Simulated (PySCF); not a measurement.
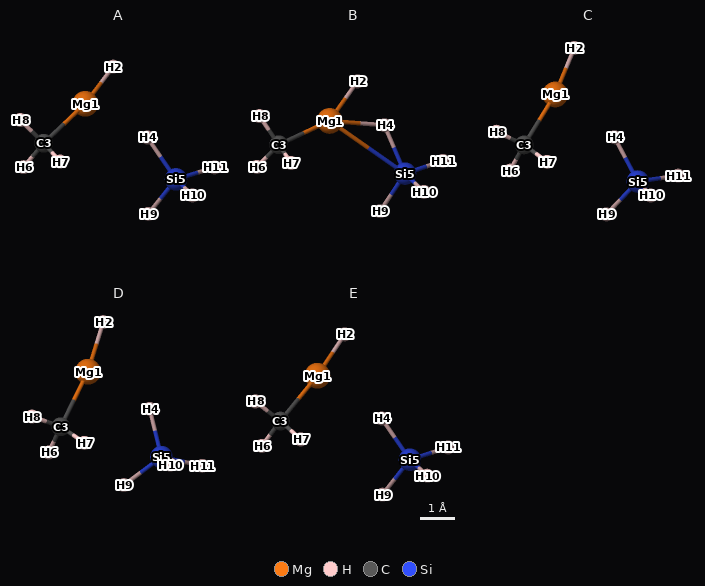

5 geometries from one relaxation of CH$_{8}$MgSi (started from a transition state, displaced along its imaginary mode), in shuffled order. A ball-and-stick model, seen at a tilt.

Level of theory: RKS PBE0-D4/def2-TZVP, density fitting (PySCF 2.14.0). 

> Put them in the order of the run, from the start to the converged end.

B, A, E, C, D. They are steps 0, 4, 8, 17, 34, at +84.5 kJ/mol, +12.3 kJ/mol, +8.25 kJ/mol, +2.62 kJ/mol relative to the last. Over 34 geometry steps the energy falls by 84.5 kJ/mol. The largest move after the best rigid fit is that of H2, 1.27 Å. Largest moves by element: H 1.27 Å, Mg 0.84 Å, C 0.62 Å, Si 0.38 Å. Among the contacts that change: Mg1–Si5 2.949 → 3.457 Å, Mg1–H4 1.918 → 2.363 Å, H4–Si5 1.573 → 1.499 Å, Si5–H10 1.512 → 1.481 Å. Bond angles that change, for instance: H2–Mg1–C3 155.6° → 171.0°, H4–Si5–H9 121.3° → 108.9°, H4–Si5–H11 95.2° → 106.8°.

The PBE0-D4/def2-TZVP run behind this (11 atoms in its input) needed 4.7 min of wall time on 4 threads of Arm Neoverse V1. The host was shared with other jobs, which can slow a run.
